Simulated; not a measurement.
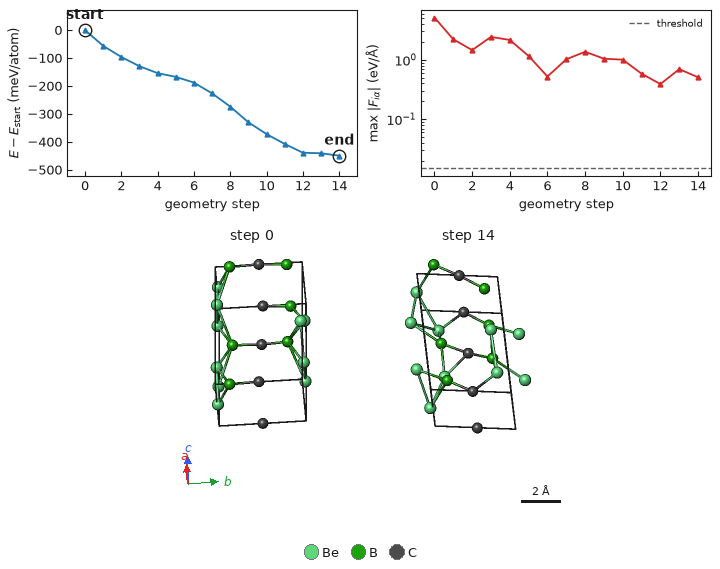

First and last geometry of a relaxation of solid Be$_{3}$B$_{2}$C (a generated structure, set up in P1) (coarse preliminary run), with the history of the run. Style: ball-and-stick. Shown: the cell of the calculation, from a free direction.

The calculation used DFT PBE, scalar-relativistic, plane waves, PAW. Set-up: plane-wave cutoff 420 eV; k-point mesh 6 × 4 × 4; occupations gaussian; smearing width 0.1 eV; no spin polarisation; cell and atoms relaxed; force threshold 0.015 eV/Å; at most 120 steps.

> Did the run converge, and what did it change?

The run was cut off at its time limit before the relaxation converged, so the last structure is only a point on the way. The energy falls by 450 meV per atom in 14 geometry steps. The largest force component goes from 5.1 to 0.51 eV/Å. The pressure goes from −0.26 to 0.27 GPa. The atom that moves furthest relative to the cell is a Be atom (0.99 Å along [−3 −3 −1]). Largest moves by element: Be 0.99 Å, B 0.64 Å, C 0.26 Å. The drawn cell changes as follows: a 4.062 → 3.571 Å (−12.1 %), b 4.494 → 4.167 Å (−7.3 %), c 7.053 → 7.023 Å (−0.4 %), α 88.7° → 100.5°, γ 88.5° → 90.4°; the volume changes by −20.1 %. Near-neighbour distances that change, for instance: Be–C 3.177 → 1.841 Å, Be–C 3.103 → 1.781 Å, Be–C 3.046 → 1.825 Å, Be–C 3.026 → 1.826 Å. Bond angles that change, for instance: Be–Be–Be 178.5° → 109.7°, B–B–C 171.0° → 108.5°, Be–Be–Be 120.2° → 59.4°. The space group stays P1 (No. 1).

The PBE cell relaxation behind this (12 atoms in its input) was stopped at its time limit after 5.3 min of wall time on one thread of Arm Neoverse V2, with a peak memory of 0.5 GiB. Command: `dft run input.yaml --threads 1 --pin off --max-ram 2048MiB --backend cpu --events-out ev --progress --plain --runs-dir out`. The host was shared, and the program was a development build.
